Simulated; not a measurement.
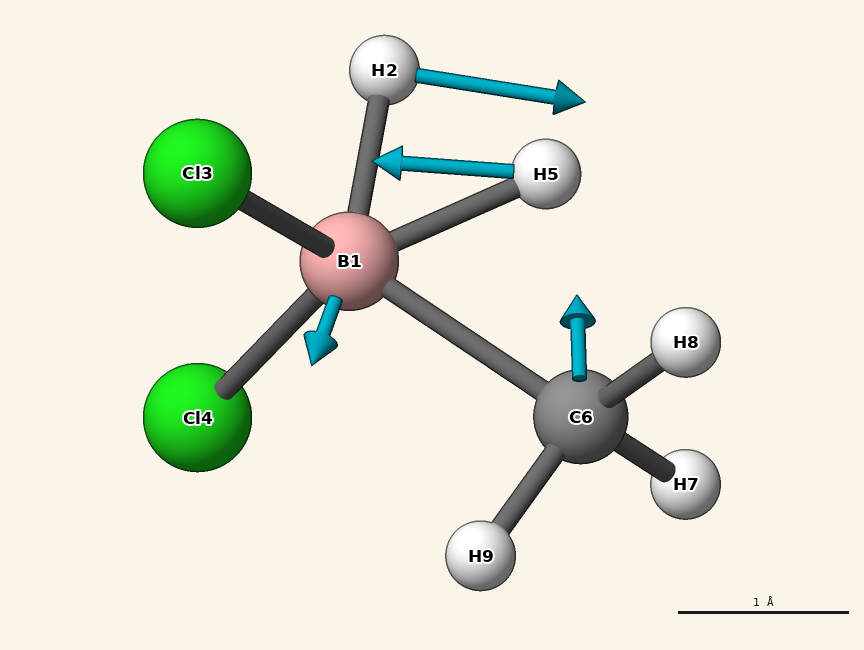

Arrows show the forces on the atoms, 0.8 Å of arrow for 1 eV/Å; forces under a tenth of the largest aren't drawn. Level of theory: PBE0-D4/def2-SVP.

On which atom is the force largest, and how large is it?

On H2: 1.28 eV/Å.

List the force components in the frame of the picture (x right, y up, z towards the viewer), in eV/Å.

| atom | Fx | Fy | Fz |
| --- | --- | --- | --- |
| B1 | −0.18 | −0.50 | 0.26 |
| H2 | 1.26 | −0.20 | 0.10 |
| Cl3 | 0.00 | 0.00 | −0.01 |
| Cl4 | 0.00 | 0.00 | 0.00 |
| H5 | −1.06 | 0.08 | −0.04 |
| C6 | −0.02 | 0.63 | −0.33 |
| H7 | 0.00 | 0.00 | 0.00 |
| H8 | 0.00 | 0.00 | 0.00 |
| H9 | 0.00 | −0.01 | 0.00 |

The PBE0-D4/def2-SVP run behind this (9 atoms in its input) needed 42 s (wall time) on 4 threads of virtual AMD Turin. The host was shared, so the time is rough. The program was a development build.
